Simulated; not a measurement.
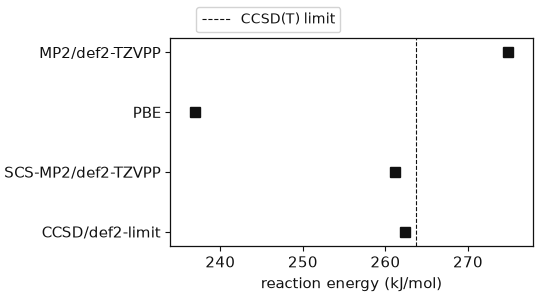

Electronic reaction energy of CH₉N₃Si (NC[SiH](N)N) → CH₆N₂ (NCN) + SiNH₃ (N[SiH]) [singlet] (SMILES in brackets) at several levels (functionals in def2-TZVPP unless a basis is named), isolated molecules at PBE0-D4 triple-zeta geometries, minima by their frequencies, no zero-point or thermal terms. The line is frozen-core CCSD(T) at the basis limit (MP2 extrapolated from triple and quadruple zeta, plus CCSD(T) less MP2 in a smaller set). The distance of MP2/def2-TZVPP and SCS-MP2/def2-TZVPP to the limit includes basis error. The limit lies 9.7 kJ/mol from CCSD(T)/def2-TZVPP, so the line itself is uncertain by a part of that.

Question: Which level comes closest to the line (CCSD(T) limit), and which misses most?

Answer: Closest CCSD/def2-limit (262.3 kJ/mol), against 263.7 kJ/mol; farthest PBE (237.0 kJ/mol).

Question: Give the values.

Answer:
```tsv
level	kJ/mol	less CCSD(T) limit
MP2/def2-TZVPP	274.8	11.0
PBE	237.0	−26.8
SCS-MP2/def2-TZVPP	261.1	−2.6
CCSD/def2-limit	262.3	−1.4
CCSD(T) limit	263.7	0.0
```

Caveats: one conformer of each flexible molecule.
